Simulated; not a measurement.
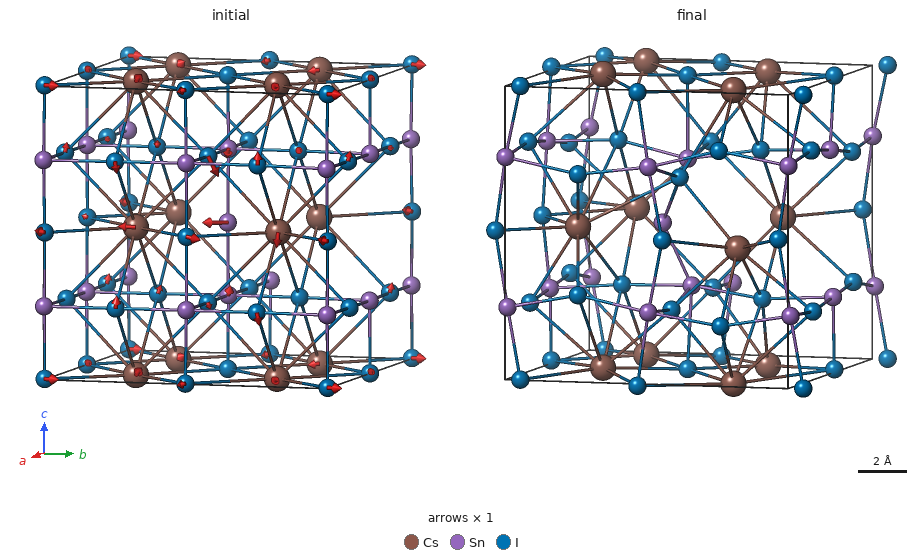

The structure of a defect cell of composition Cs8Sn9I23 (cell charge −1) before (left) and after (right) a relaxation, at one scale. The red arrows give the displacements, at their true length.

A ball-and-stick model of the cell of the calculation (origin shifted), seen slightly off an axis.

Computed with an electronic-structure code, DFT, PBEsol, PAW, plane waves. Settings: plane-wave cutoff 420 eV; k-point mesh 1 × 1 × 1; mesh shifted by (0.25, 0.25, 0.25); no spin polarisation; atoms relaxed in a fixed cell; force threshold 0.03 eV/Å; at most 80 steps.

**Summarise the run.**

After 19 geometry steps the energy has fallen by 0.649 eV per cell of the calculation. The largest force component goes from 0.76 to 0.014 eV/Å. The forces were under the threshold at step 9 (counted from 0), but the run went on from there. The largest move is that of a Sn atom, 1.26 Å along [1 −1 0]. By element the largest moves are Sn 1.26 Å, I 1.00 Å, Cs 0.79 Å. The cell doesn't change. Some distances before and after: I–Sn 4.313 → 3.128 Å, Cs–I 4.406 → 5.576 Å, Cs–I 4.340 → 5.499 Å, Cs–I 4.372 → 5.421 Å. Among the angles between lasting bonds that change: Sn–Sn–Sn 178.4° → 127.4°, Sn–Sn–I 90.6° → 121.0°, Sn–Sn–I 90.3° → 120.1°.

Limits of the set-up: the cell is charged, on a uniform background, and energies carry no finite-size correction.

The PBEsol relaxation behind this (40 atoms in its input) took 17 s of wall time on one NVIDIA GB200 GPU, with 8 threads of Arm Neoverse V2. The command was `dft run in.yaml --threads 8 --pin off --max-ram 118750MiB --runs-dir r --events-out ev --progress --plain --backend cuda --devices 0, --max-vram 170GiB`. The host was shared with other jobs. The program was a development build.
